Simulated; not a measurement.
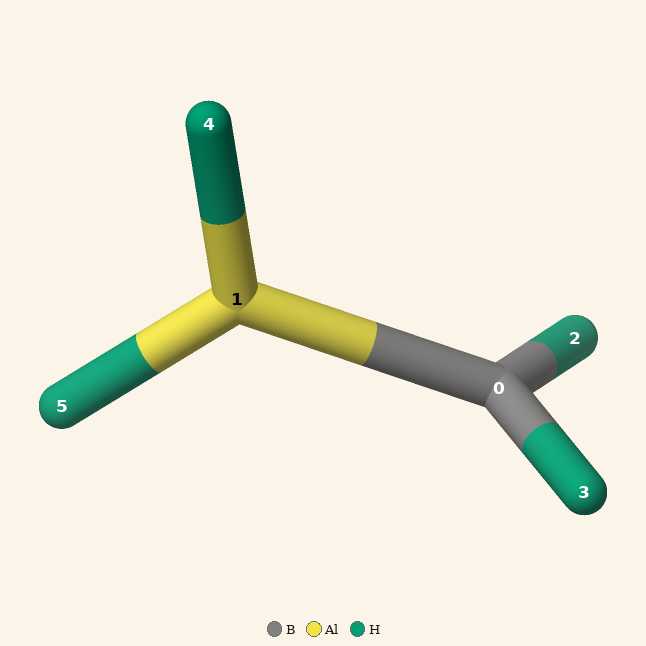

The structure as it stands in the input. Atoms are numbered from 0, in the order of the input.

The calculation was set up as follows.

```yaml
crystal:
  periodic: [false, false, false]
  atoms:
    - {symbol: B, position_ang: [-0.020302, -1.123373, 0.033417]}
    - {symbol: Al, position_ang: [0.031490, 0.989427, -0.044656]}
    - {symbol: H, position_ang: [-0.974295, -1.765091, -0.312050]}
    - {symbol: H, position_ang: [0.901828, -1.783729, 0.426988]}
    - {symbol: H, position_ang: [0.549343, 1.750140, -1.345877]}
    - {symbol: H, position_ang: [-0.446065, 1.868524, 1.195978]}
basis:
  gaussian: {orbitals: def2-SVP}
magnetization: {spin_polarized: true, initial_magnetization: 0}
hamiltonian: {xc: {name: revPBE}}
md: {timestep: 0.5 fs, n_steps: 50, ensemble: nvt_nose_hoover, temperature: 1500, initial_velocities: maxwell_boltzmann, seed: 517}
```

Command:

```sh
dft run in.yaml --threads 2 --pin off --events-out ev --progress --plain --max-ram 4352MiB
```

Result (its end):

```
mean field -7331.50066583 eV, -269.4276799998 hartree, gradient 6.8e-6 eV, S^2 0.000000; 0 other end points of the search recorded, 0 dependent functions left out
the calculation of the forces begins
reference -7331.50071185 eV, -269.4276816907 hartree; 11, 11 occupied and 41, 41 virtual orbitals, 579 factors
md step    49: t =    24.50 fs  T =   568.9 K  F+E_penalty+E_count = -7331.50066583 eV  E_kin = 0.294132 eV  conserved = -7331.21426815 eV  (28 SCF iters)
these checks for a lower state are left out or cut short: starts, cluster_reference, orbital_swaps, neighbouring_geometries, increment
579 factors; their error is unknown
mean field -7331.52455433 eV, -269.4285578858 hartree, gradient 6.4e-6 eV, S^2 0.000000; 0 other end points of the search recorded, 0 dependent functions left out
the calculation of the forces begins
reference -7331.52460038 eV, -269.4285595779 hartree; 11, 11 occupied and 41, 41 virtual orbitals, 579 factors
579 factors; their error is unknown
mean field -7331.52455433 eV, -269.4285578858 hartree, gradient 6.3e-6 eV, S^2 0.000000; 1 other end points of the search recorded, 0 dependent functions left out
the calculation of the forces begins
reference -7331.52460038 eV, -269.4285595779 hartree; 11, 11 occupied and 41, 41 virtual orbitals, 579 factors
md step    50: t =    25.00 fs  T =   615.6 K  F+E_penalty+E_count = -7331.52455433 eV  E_kin = 0.318301 eV  conserved = -7331.21436394 eV  (27 SCF iters)
Total energy: -7331.52460038 eV, -269.4285595779 hartree
Atom 0 at     0.000820    -1.176075     0.062454 Å, force    -0.821024    -0.243650    -0.675134 eV/Å
Atom 1 at     0.058908     1.019646    -0.071747 Å, force    -0.464656    -0.698616     0.400964 eV/Å
Atom 2 at    -0.767761    -1.902852    -0.597451 Å, force    -0.039117     0.762336    -0.384028 eV/Å
Atom 3 at     0.290363    -2.010955     0.871073 Å, force     0.955089     0.148079     0.802991 eV/Å
Atom 4 at    -0.122922     2.083743    -1.238630 Å, force     0.315199    -0.063930    -0.380524 eV/Å
Atom 5 at    -0.329293     1.656228     1.343790 Å, force     0.054509     0.095780     0.235731 eV/Å
Dipole moment:     0.181591    -0.059461    -0.096330 e Å
```

The calculation finished and met its thresholds.

Cost: the run behind this (6 atoms in its input) needed 27 s of wall time on 2 threads of Intel Xeon Platinum 8488C. The host was shared, so the time is rough. The program was a development build.
